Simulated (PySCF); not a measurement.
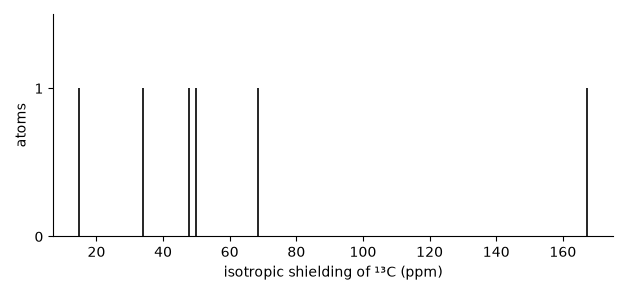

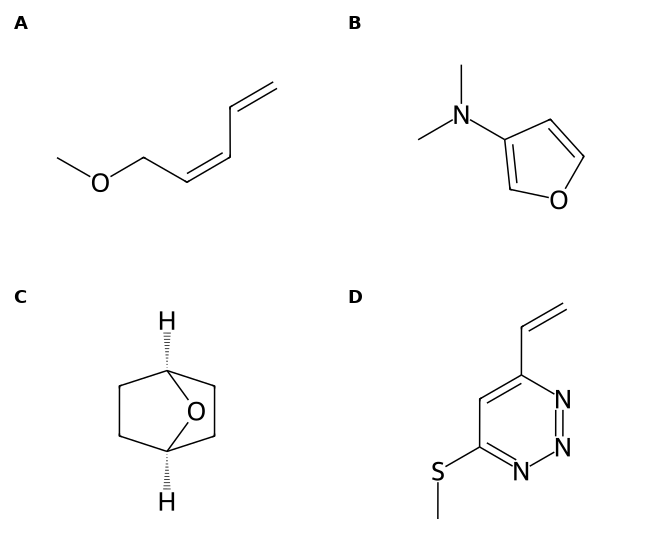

The sticks are computed shieldings of one of the molecules, for one fixed geometry (GFN2-xTB) with near-equal lines merged to their mean. Low shielding means a high chemical shift. Method: GIAO PBE0/pcSseg-1 NMR shielding, non-relativistic, gas phase (PySCF 2.14.0).

### Match the spectrum to a structure.

D, `C=Cc1cc(SC)nnn1`. Its 6 C atoms give lines at 14.7, 34.1, 47.7, 49.8, 68.4, 167.4 ppm.

Run times: 4 timed runs behind this (PBE0/pcSseg-1 NMR shielding; inputs of 17 atoms) took 18 to 40 s of wall time each, on one thread (processor not recorded).
